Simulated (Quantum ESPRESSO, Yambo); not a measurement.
# BaS (honeycomb monolayer): G0W0 with Yambo, start to end, part 2 of 2

How does a plane-wave GW calculation on BaS (honeycomb monolayer) run from the first input to the gap?

Quantum ESPRESSO 7.5 and Yambo 5.3.0; PBE and many-body steps on it, plane waves. Known limits of the many-body steps: not at the basis limit.

So far. Step 3 (Bands along the symmetry lines): The gap is 2.317 eV, as in the run before at this level. Step 4 (Empty states on the mesh, 6×6×1 mesh, 360 bands): On this mesh the gap is 2.317 eV.

## 5. Conversion and set-up

This step: Yambo 5.3.0; conversion and set-up on PBE with spin-orbit coupling, plane waves, norm-conserving pseudopotentials.

The states are converted to the many-body program's format and the q mesh is built.

Command:

```console
$ (cd o/x.save; p2y > p2y.log; mv SAVE ../..); yambo > setup.log
```

What it wrote:

```text
 Yambo, version 5.3.0

 [02] CORE Variables Setup
 =========================

  [02.01] Unit cells
  ==================

  Cell kind             :  HCP
  Atoms in the cell     :  Ba  S
  number of Ba atoms    :  1
  number of S  atoms    :  1

  List of atomic masses
  Mass of Ba    :  137.3300
  Mass of S     :  32.06000

  List of atomic coordinates    : [cc]
  Ba1       : -0.42146E-09   5.5940       13.230      order 1
  S1       :   4.84454   2.79700  13.22588  order 2

  Alat factors          :   9.68908   8.39099  26.45617 [a.u.]
  Direct lattice volume :   2150.91    [a.u.]
  Direct lattice vectors:  A[ 1 ]  A[ 2 ]  A[ 3 ]
   A[ 1 ]:  1.000000 -0.000000  0.000000  [iru]
   9.689082 -0.000000  0.000000  [cc]
   A[ 2 ]: -0.500000  1.000000  0.000000  [iru]
  -4.844541  8.390991  0.000000  [cc]
   A[ 3 ]:  0.000000  0.000000  1.000000  [iru]
    0.00000   0.00000  26.45617  [cc]

  Recip. lattice volume :  0.115323 [a.u.]
  Recip. lattice vectors:  B[ 1 ]  B[ 2 ]  B[ 3 ]
   B[ 1 ]:  1.000000  0.500000  0.000000  [iku]
   0.648481  0.374401 -0.000000  [cc]
   B[ 2 ]:  0.000000  1.000000  0.000000  [iku]
   0.000000  0.748801 -0.000000  [cc]
   B[ 3 ]:  0.000000  0.000000  1.000000  [iku]
  -0.000000 -0.000000  0.237494  [cc]

  [02.02] Symmetries
  ==================

  Inversion symmetry    : yes
  Spatial inversion     : no
  Inversion index       :   7
  K-space Time-reversal : yes
  Magnetic symmetries   : no
  Time-reversal derived K-space symmetries:   7  12
  Group table correct   : yes
  Symmetries units      :  [cc]

   [S  1]:   1.0000       0.0000       0.0000      0.14188E-17   1.0000       0.0000       0.0000       0.0000       1.0000
   [S  2]: -0.500000  0.866025  0.000000 -0.866025 -0.500000  0.000000  0.000000  0.000000  1.000000
   [S  3]: -0.500000 -0.866025  0.000000  0.866025 -0.500000  0.000000  0.000000  0.000000  1.000000
   [S  4]:  -1.0000       0.0000       0.0000      0.22521E-10   1.0000       0.0000       0.0000       0.0000       1.0000
   [S  5]:  0.500000  0.866025  0.000000  0.866025 -0.500000  0.000000  0.000000  0.000000  1.000000
   [S  6]:  0.500000 -0.866025  0.000000 -0.866025 -0.500000  0.000000  0.000000  0.000000  1.000000
   [S* 7]:  -1.0000      -0.0000      -0.0000     -0.14188E-17  -1.0000      -0.0000      -0.0000      -0.0000      -1.0000
   [S* 8]:  0.500000 -0.866025 -0.000000  0.866025  0.500000 -0.000000 -0.000000 -0.000000 -1.000000
   [S* 9]:  0.500000  0.866025 -0.000000 -0.866025  0.500000 -0.000000 -0.000000 -0.000000 -1.000000
   [S*10]:   1.0000      -0.0000      -0.0000     -0.22521E-10  -1.0000      -0.0000      -0.0000      -0.0000      -1.0000
   [S*11]: -0.500000 -0.866025 -0.000000 -0.866025  0.500000 -0.000000 -0.000000 -0.000000 -1.000000
   [S*12]: -0.500000  0.866025 -0.000000  0.866025  0.500000 -0.000000 -0.000000 -0.000000 -1.000000

  [02.03] Reciprocal space
  ========================

[...]
K/Q-points units:
  rlu = crystal or reduced units; cc = cartesian coordinates; iku = interal k-units

  K [1]          [rlu]:  0.000000  0.000000  0.000000
         WF components:   9161
  K [2]          [rlu]:  0.000000  0.166667  0.000000
         WF components:   9199
  K [3]          [rlu]:  0.000000  0.333333  0.000000
         WF components:   9207
  K [4]          [rlu]:  0.000000 -0.500000  0.000000
         WF components:   9186
  K [5]          [rlu]:  0.166667  0.166667  0.000000
         WF components:   9192
  K [6]          [rlu]:  0.166667  0.333333  0.000000
         WF components:   9181
  K [7]          [rlu]:  0.333333  0.333333  0.000000
         WF components:   9210

  [02.05] Energies & Occupations
  ==============================

  [X] === General ===
  [X] Electronic Temperature                        :  0.000000  0.000000 [eV K]
  [X] Bosonic    Temperature                        :  0.000000  0.000000 [eV K]
  [X] Finite Temperature mode                       : no
  [X] El. density                                   :  0.50199E+23 [cm-3]
  [X] Fermi Level                                   : -1.937628 [eV]

  [X] === Gaps and Widths ===
  [X] Conduction Band Min                           :  2.316960 [eV]
  [X] Valence Band Max                              :  0.000000 [eV]
  [X] Filled Bands                                  :  16
  [X] Empty Bands                                   :    17   360
  [X] Direct Gap                                    :  2.653233 [eV]
  [X] Direct Gap localized at k                     :  1
  [X] Indirect Gap                                  :  2.316960 [eV]
  [X] Indirect Gap between kpts                     :   7   1
  [X] Last valence band width                       :  0.455694 [eV]
  [X] 1st conduction band width                     :  1.177896 [eV]

  E @ K [1]:  [eV]
  -26.82675 -26.82675 -13.48255 -13.48255 -11.54468 -11.54468 -11.36661 -11.36661
[...]
occ @ K [1]
[...]
E @ K [2]:  [eV]
[...]
occ @ K [2]
[...]
E @ K [3]:  [eV]
[...]
occ @ K [3]
[...]
E @ K [4]:  [eV]
[...]
occ @ K [4]
[...]
E @ K [5]:  [eV]
[...]
occ @ K [5]
[...]
E @ K [6]:  [eV]
[...]
occ @ K [6]
[...]
E @ K [7]:  [eV]
[...]
occ @ K [7]
[...]
0.000000  0.000000  0.000000  0.000000  0.000000  0.000000  0.000000  0.000000
   0.000000  0.000000  0.000000  0.000000  0.000000  0.000000  0.000000  0.000000

 [03] Transferred momenta grid and indexing
 ==========================================

 IBZ Q-points                                      :   7
 BZ  Q-points                                      :   36

 K/Q-points units:
 rlu = crystal or reduced units; cc = cartesian coordinates; iku = interal k-units

 Q [1]          [rlu]:  0.000000  0.000000  0.000000
 Q [2]          [rlu]:  0.27304E-18  0.16667       0.0000
 Q [3]          [rlu]:  0.54608E-18  0.33333       0.0000
 Q [4]          [rlu]: -0.81912E-18 -0.50000       0.0000
 Q [5]          [rlu]:  0.166667  0.166667  0.000000
 Q [6]          [rlu]:  0.166667  0.333333  0.000000
 Q [7]          [rlu]:  0.333333  0.333333  0.000000

  [03.01] X indexes
  =================

   [03.01.01] Sigma indexes
   ========================

 [06] Game Over & Game summary
```

## 6. Screening and self-energy, 6×6×1 mesh, 360 bands, screening to 108.8 eV

Now the one-shot GW correction: screening in the RPA, then the self-energy of the levels asked for.

This step: G0W0 on PBE with spin-orbit coupling, plane waves, norm-conserving pseudopotentials.

Contents of gw3.in:

```
HF_and_locXC
gw0
dyson
ppa
em1d
rim_cut
rim_w
RandQpts= 3000000
RandGvec= 100 RL
CUTGeo= "slab z"
RandGvecW= 9 RL
EXXRLvcs= 40 Ry
VXCRLvcs= 160 Ry
Chimod= "HARTREE"
% BndsRnXp
 1 | 360 |
%
NGsBlkXp= 8 Ry
% LongDrXp
 1 | 1 | 0 |
%
% GbndRnge
 1 | 360 |
%
DysSolver= "n"
ExtendOut
PPAPntXp= 27.21138 eV
% QPkrange
 7 | 7 | 13 | 20 |
 1 | 1 | 13 | 20 |
%
```

Command:

```console
$ OMP_NUM_THREADS=1 mpirun -n 4 yambo -F gw3.in -J gw3 -C gw3 > gw3.log
```

What it wrote:

```text
 Yambo, version 5.3.0

 [02] CORE Variables Setup
 =========================

  [... cell, symmetries and grids as in the set-up ...]

  [02.05] Energies & Occupations
  ==============================

  [X] === General ===
  [X] Electronic Temperature                        :  0.000000  0.000000 [eV K]
  [X] Bosonic    Temperature                        :  0.000000  0.000000 [eV K]
  [X] Finite Temperature mode                       : no
  [X] El. density                                   :  0.50199E+23 [cm-3]
  [X] Fermi Level                                   : -1.937628 [eV]

  [X] === Gaps and Widths ===
  [X] Conduction Band Min                           :  2.316960 [eV]
  [X] Valence Band Max                              :  0.000000 [eV]
  [X] Filled Bands                                  :  16
  [X] Empty Bands                                   :    17   360
  [X] Direct Gap                                    :  2.653233 [eV]
  [X] Direct Gap localized at k                     :  1
  [X] Indirect Gap                                  :  2.316960 [eV]
  [X] Indirect Gap between kpts                     :   7   1
  [X] Last valence band width                       :  0.455694 [eV]
  [X] 1st conduction band width                     :  1.177896 [eV]

 [03] Transferred momenta grid and indexing
 ==========================================

 IBZ Q-points                                      :   7
 BZ  Q-points                                      :   36

 K/Q-points units:
 rlu = crystal or reduced units; cc = cartesian coordinates; iku = interal k-units

 Q [1]          [rlu]:  0.000000  0.000000  0.000000
 Q [2]          [rlu]:  0.27304E-18  0.16667       0.0000
 Q [3]          [rlu]:  0.54608E-18  0.33333       0.0000
 Q [4]          [rlu]: -0.81912E-18 -0.50000       0.0000
 Q [5]          [rlu]:  0.166667  0.166667  0.000000
 Q [6]          [rlu]:  0.166667  0.333333  0.000000
 Q [7]          [rlu]:  0.333333  0.333333  0.000000

 [04] Coloumb potential Random Integration (RIM)
 ===============================================

 Performing RIM of v_slab

  [04.01] RIM initialization
  ==========================

  * Diagonal components only detected *

  8 x (sBL volume)        :  0.025627 [a.u.]
  sBZ random points       :  3000000
  Points outside the sBZ  :  24000829
  RL volume               :  0.115323 [a.u.]
  Integrated volume       :  0.115319 [a.u.]

  [04.02] RIM integrals
  =====================

  Gamma point sphere radius             :  0.029304 [a.u.]
  Points outside the sphere             :  2398884
  [Int_sBZ(q=0) 1/q^2]*(Vol_sBZ)^(-1/3) =:  7.176708
                                 should be <:  7.795600

  Summary of Coulomb integrals for non-metallic bands |Q|[au] RIM/Bare

  Q [1] 0.100000E-4 0.920610 * Q [2] 0.124800 0.875110
  Q [5] 0.216160 0.976543 * Q [3] 0.249600 0.990589
  Q [6] 0.330190 1.005129 * Q [4] 0.374401 1.007475
  Q [7] 0.432321 1.007849
  Non-periodic chartesian directions : none
  Optical renormalization            :  26.45617 [au]
  Polarizability dimension           : length

 [05] Coloumb potential CutOffslab
 =================================

 Cut directionsZ
 Slab Cutoff:Z
 Symmetry test passed : yes

 [06] Dipoles
 ============

  [06.01] Setup: observables and procedures
  =========================================

  [WARNING] [x,Vnl] slows the Dipoles computation. To neglect it rename the ns.kb_pp file

 [07] Dynamic Dielectric Matrix (PPA)
 ====================================

 [WR./gw3//ndb.pp]---------------------------------------------------------------
  Brillouin Zone Q/K grids (IBZ/BZ)                :    7   36    7   36
  RL vectors                                       :  11103 [WF]
  Coulomb cutoff potential                         : slab z
  Electronic Temperature                           :  0.000000 [K]
  Bosonic    Temperature                           :  0.000000 [K]
  PPA    diel. fun.  energies                      : Perdew, Burke & Ernzerhof(X)+Perdew, Burke & Ernzerhof(C)
  wavefunctions                                    : Perdew, Burke & Ernzerhof(X)+Perdew, Burke & Ernzerhof(C)
  Global Gauge                                     : length
  X matrix size                                    :   847
  X band range                                     :     1   360
  X e/h energy range                               : -1.000000 -1.000000 [eV]
  X Time ordering                                  : R
  X Hxc Kernel                                     : HARTREE
  X Drude frequency                                :  0.000000  0.000000
  X poles                                          :  100.0000 [o/o]
  RL vectors in the sum                            :  11103
  [r,Vnl] included                                 : yes
  Field direction                                  :  0.707107E-5  0.707107E-5   0.00000
  BZ energy Double Grid                            : no
  BZ energy DbGd points                            : 0
  BZ Q point size factor                           : -1.000000
  X Optical Averaged directions                    : none

 [08] Local Exchange-Correlation + Non-Local Fock
 ================================================

 [VXC] Plane waves :   73553
 [EXS] Plane waves :   9173

 QP @ state[ 1 ] K range:  1  1
 QP @ state[ 1 ] b range:  13  20
 QP @ state[ 2 ] K range:   7   7
 QP @ state[ 2 ] b range:  13  20

 [xc] Functional : Perdew, Burke & Ernzerhof(X)+Perdew, Burke & Ernzerhof(C)
 [xc] LIBXC used to calculate xc functional
  PP Number of Atomic Species                      :  2
  NLCC RL compoments                               :   73553
  PP Number of Atomic Species                      :  2
  NLCC RL compoments                               :   73553

 [xc] E_xc :  -6.008626 [Ha]
      E_xc :  -12.01725 [Ry]

  Local XC kind (lXC) : Perdew, Burke & Ernzerhof(X)+Perdew, Burke & Ernzerhof(C)
  Non-Local XC kind (nlXC) : Hartree-Fock

  Corrections @ K [1] :  [eV]
 <13|nlXC|13> = -15.19158 -0.23635E-17 <13|lXC|13> = -11.77566 -0.15016E-16
 <14|nlXC|14> = -15.19158  0.10479E-16 <14|lXC|14> = -11.77566 -0.13121E-16
 <15|nlXC|15> = -14.25814 -0.20327E-17 <15|lXC|15> = -10.91635 -0.48679E-16
 <16|nlXC|16> = -14.25814 -0.15590E-16 <16|lXC|16> = -10.91635 -0.94408E-16
 <17|nlXC|17> = -1.374930 -0.26194E-18 <17|lXC|17> = -3.968822 -0.94408E-16
 <18|nlXC|18> = -1.374930  0.61336E-18 <18|lXC|18> = -3.968822 -0.18882E-15
 <19|nlXC|19> = -1.072729  0.43612E-18 <19|lXC|19> = -2.757136  0.000000
 <20|nlXC|20> = -1.072729  0.11931E-19 <20|lXC|20> = -2.757136  0.000000

  Corrections @ K [7] :  [eV]
 <13|nlXC|13> = -14.27638 -0.13230E-16 <13|lXC|13> = -10.93151  0.18882E-15
 <14|nlXC|14> = -14.29115  0.94328E-17 <14|lXC|14> = -10.93948  0.000000
 <15|nlXC|15> = -15.45555 -0.61409E-19 <15|lXC|15> = -12.18070  0.47204E-16
 <16|nlXC|16> = -15.64776 -0.14155E-17 <16|lXC|16> = -12.40020 -0.94408E-16
 <17|nlXC|17> = -4.094008 -0.12598E-17 <17|lXC|17> = -7.740375  0.22680E-16
 <18|nlXC|18> = -4.078224 -0.62975E-18 <18|lXC|18> = -7.688539  0.000000
 <19|nlXC|19> = -3.186879 -0.19195E-18 <19|lXC|19> = -6.839464  0.70806E-16
 <20|nlXC|20> = -3.156557 -0.24467E-18 <20|lXC|20> = -6.763891 -0.94408E-16

  [08.01] Hartree-Fock occupations report
  =======================================

  [Hartree-Fock] === General ===
  [Hartree-Fock] Electronic Temperature             :  0.000000  0.000000 [eV K]
  [Hartree-Fock] Bosonic    Temperature             :  0.000000  0.000000 [eV K]
  [Hartree-Fock] Finite Temperature mode            : no
  [Hartree-Fock] El. density                        :  0.50199E+23 [cm-3]
  [Hartree-Fock] Fermi Level                        : -1.937628 [eV]

  [Hartree-Fock] === Gaps and Widths ===
  [Hartree-Fock] Conduction Band Min                :  2.555278 [eV]
  [Hartree-Fock] Valence Band Max                   : -0.147482 [eV]
  [Hartree-Fock] Filled Bands                       :  16
  [Hartree-Fock] Empty Bands                        :    17   360
  [Hartree-Fock] Direct Gap                         :  2.945647 [eV]
  [Hartree-Fock] Direct Gap localized at k          :  2
  [Hartree-Fock] Indirect Gap                       :  2.702760 [eV]
  [Hartree-Fock] Indirect Gap between kpts          :   6   2
  [Hartree-Fock] Last valence band width            :  3.530590 [eV]
  [Hartree-Fock] 1st conduction band width          :  4.275876 [eV]

 [09] Dyson equation: Newton solver
 ==================================

  [09.01] RIM-W interpolation
  ===========================

  [WARNING] RIM-W works only for 2D semiconductors with slab cutoff
  Found compatible q grid: 2D
  q_min[ 1 ]:  0.16667      0.41592E-11   0.0000     [rlu]
   0.166667  0.083333  0.000000 [iku]
  q_min[ 2 ]:  0.27304E-18  0.16667       0.0000     [rlu]
   0.27304E-18  0.16667       0.0000     [iku]
  G-vectors :  13
  G-vectors loaded:  125
  Number of interpolated frequencies:  2

  Evaluating coefficients q = 0
  Evaluating coefficients q = 0

  [09.02] RIM-W integrals
  =======================

  8 x (sBL volume)        :  0.025627 [a.u.]
  sBZ random points       :  3000000
  Points outside the sBZ  :  24000829
  RL volume               :  0.115323 [a.u.]
  Integrated volume       :  0.115319 [a.u.]

  [09.03] RIM integrals
  =====================

  Comparison between head Wc = W - v averages: < Wc > [au] RIM-W/RIM

   < -Wc [Q = 1] > 0.873669E-2 0.521187E-5 * < -Wc [Q = 2] > 0.002815 0.002745
   < -Wc [Q = 3] > 0.679102E-3 0.671375E-3 * < -Wc [Q = 4] > 0.247775E-3 0.245493E-3
   < -Wc [Q = 5] > 0.942792E-3 0.931653E-3 * < -Wc [Q = 6] > 0.345126E-3 0.342203E-3
   < -Wc [Q = 7] > 0.170553E-3 0.169592E-3

  Comparison between head Wc = W - v averages: < Wc > [au] RIM-W/RIM

   < -Wc [G = 1,G`=0] > 0.873669E-2 0.521187E-5 * < -Wc [G = 2,G`=0] >-0.710690E-3  0.00000
   < -Wc [G = 3,G`=0] >-0.710691E-3  0.00000 * < -Wc [G = 4,G`=0] > 0.363818E-4  0.00000
   < -Wc [G = 5,G`=0] > 0.363818E-4  0.00000 * < -Wc [G = 6,G`=0] >-0.233053E-4  0.00000
   < -Wc [G = 7,G`=0] >-0.233053E-4  0.00000 * < -Wc [G = 8,G`=0] >-0.209128E-5  0.00000
   < -Wc [G = 9,G`=0] >-0.697035E-6  0.00000 * < -Wc [G = 10,G`=0] >-0.204582E-5  0.00000
   < -Wc [G = 11,G`=0] >-0.219015E-5  0.00000 * < -Wc [G = 12,G`=0] >-0.611365E-6  0.00000
   < -Wc [G = 13,G`=0] >-0.213803E-5  0.00000

 [10] G0W0 (W PPA)
 =================

 [  GW  ] Bands range     :     1   360
 [GW/PPA] G damping       :  0.100000 [eV]

 QP @ state[ 1 ] K range:  1  1
 QP @ state[ 1 ] b range:  13  20
 QP @ state[ 2 ] K range:   7   7
 QP @ state[ 2 ] b range:  13  20

  Sc/G bands                                       :     1   360
  Sc/G damping                                     :  0.100000 ev
  Sc bands terminator                              : no
  Sx RL components                                 :   9173

  QP @ state[ 1 ] K range                          :  1  1
  QP @ state[ 1 ] b range                          :  13  20
  QP @ state[ 2 ] K range                          :   7   7
  QP @ state[ 2 ] b range                          :  13  20
  GF energies kind                                 : Perdew, Burke & Ernzerhof(X)+Perdew, Burke & Ernzerhof(C)
  GF WF`s kind                                     : Perdew, Burke & Ernzerhof(X)+Perdew, Burke & Ernzerhof(C)
  Xs energies kind                                 : Perdew, Burke & Ernzerhof(X)+Perdew, Burke & Ernzerhof(C)
  Xs WF`s kind                                     : Perdew, Burke & Ernzerhof(X)+Perdew, Burke & Ernzerhof(C)

 [14] Game Over & Game summary
```

Numbers from this step:

- G0W0 gap on the points computed: 4.538 eV
- starting gap on the mesh: 2.317 eV
- k of the valence top: 0.3333, 0.3333, 0
- k of the conduction bottom: 0, 0, 0
- least direct G0W0 gap on the computed points: 5.048 eV
- Z at the valence top: 0.8016
- Z at the conduction bottom: 0.8917

The gap on the mesh goes from 2.32 eV to 4.54 eV, a correction of +2.22 eV.

Limits: finite bands, cutoff and mesh. v1 is the top filled band, c1 the lowest empty one. Levels before and after the correction, in eV, zero at the valence-band top of each column:

```
           conduction bottom  valence top
Kohn-Sham               2.32         0.00
     G0W0               4.54         0.00
```

```
                        level  energy (eV)
Kohn-Sham                Γ v3       -0.938
Kohn-Sham             Γ v2-v1       -0.336
Kohn-Sham             Γ c1-c2        2.317
Kohn-Sham                Γ c3        3.763
Kohn-Sham  (0.333 0.333 0) v3       -0.550
Kohn-Sham  (0.333 0.333 0) v2       -0.131
Kohn-Sham  (0.333 0.333 0) v1        0.000
Kohn-Sham  (0.333 0.333 0) c1        3.185
Kohn-Sham  (0.333 0.333 0) c2        3.237
Kohn-Sham  (0.333 0.333 0) c3        3.365
     G0W0                Γ v3       -1.005
     G0W0             Γ v2-v1       -0.511
     G0W0             Γ c1-c2        4.538
     G0W0                Γ c3        5.760
     G0W0  (0.333 0.333 0) v3       -0.721
     G0W0  (0.333 0.333 0) v2       -0.155
     G0W0  (0.333 0.333 0) v1        0.000
     G0W0  (0.333 0.333 0) c1        5.796
     G0W0  (0.333 0.333 0) c2        5.828
     G0W0  (0.333 0.333 0) c3        6.032
```

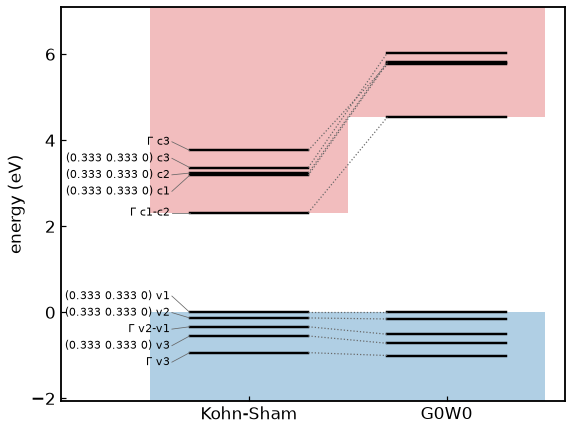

Levels before and after the correction. Shaded: valence and conduction bands.

## 7. Where the time went

Times are wall times on the hardware named with each run, good to a factor of about two.

```
                          step     time  memory (GiB)
                  ground state     35 s          0.78
bands along the symmetry lines     32 s          0.52
      empty states on the mesh  4.4 min           2.4
```

## 8. Outcome

- PBE gap: 2.32 eV, indirect
- G0W0 gap on the mesh: 4.54 eV
- GW settings: 6×6×1 mesh, 360 bands, screening to 108.8 eV, Godby-Needs plasmon pole
- known limits: not at the basis limit

In words: G0W0 moves the gap on the mesh from 2.32 eV to 4.54 eV (+2.22 eV), with Z of 0.80 and 0.89 at the edges. Only 2 of the mesh's irreducible points were corrected, so a valley elsewhere could overtake. The dearest step here is «screening and self-energy». Bands and cutoff are finite, so the gap is not at the basis limit. The miss can reach some tenths of an eV and take either sign; the mesh is an error of its own. In the G0W0 run levels were corrected at 2 k points alone, so a gap called «on the mesh» is the least over those, and an edge elsewhere would be missed.

[Paths, hosts, dates, memory and timing lines, banners, echoed tables and standing remarks are left out of the program output.]

[Logs are printed without paths, hosts, clocks, repeated set-up lines and the standing remarks that a program may print on its own settings, such as how far it seeks lower states.]

[Runs of the session that timed out or met a known fault of the program may be left out.]

[Hosts, paths, dates, database ids (printed as entryN), source tags and the programs' standing remarks are cut or masked in the printed files.]
